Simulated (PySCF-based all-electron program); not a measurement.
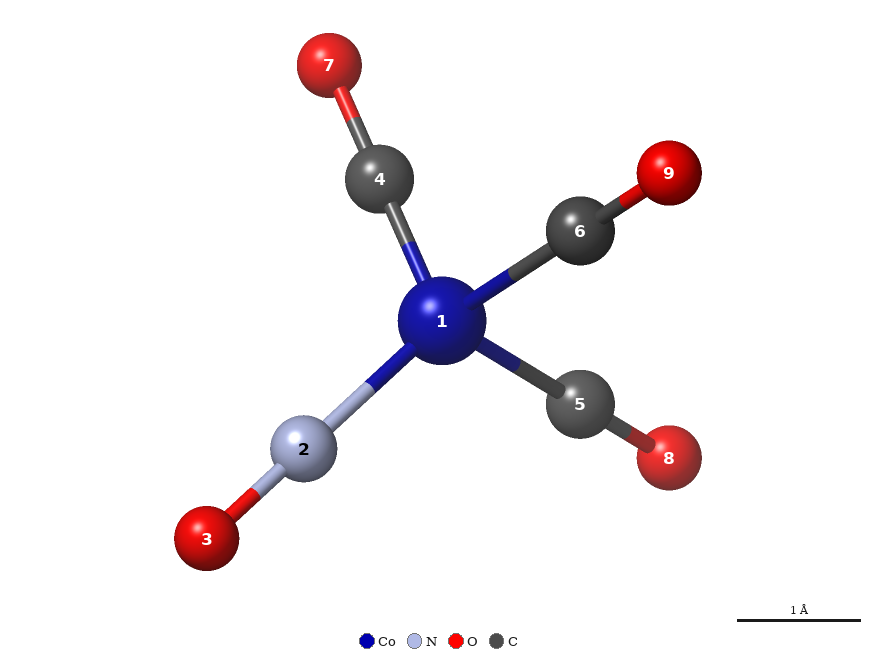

Figure drawn from computed geometries-based all-electron program.

Atoms carry their numbers in the input. Charge 0, singlet. Geometry: a fixed input geometry, not necessarily a minimum.

Give the bond lengths.

```json
{"bond": "Co1–N2", "length (Å)": "1.655"}
{"bond": "Co1–C4", "length (Å)": "1.434"}
{"bond": "Co1–C5", "length (Å)": "1.793"}
{"bond": "Co1–C6", "length (Å)": "1.793"}
{"bond": "N2–O3", "length (Å)": "1.161"}
{"bond": "C4–O7", "length (Å)": "1.152"}
{"bond": "C5–O8", "length (Å)": "1.152"}
{"bond": "C6–O9", "length (Å)": "1.152"}
```
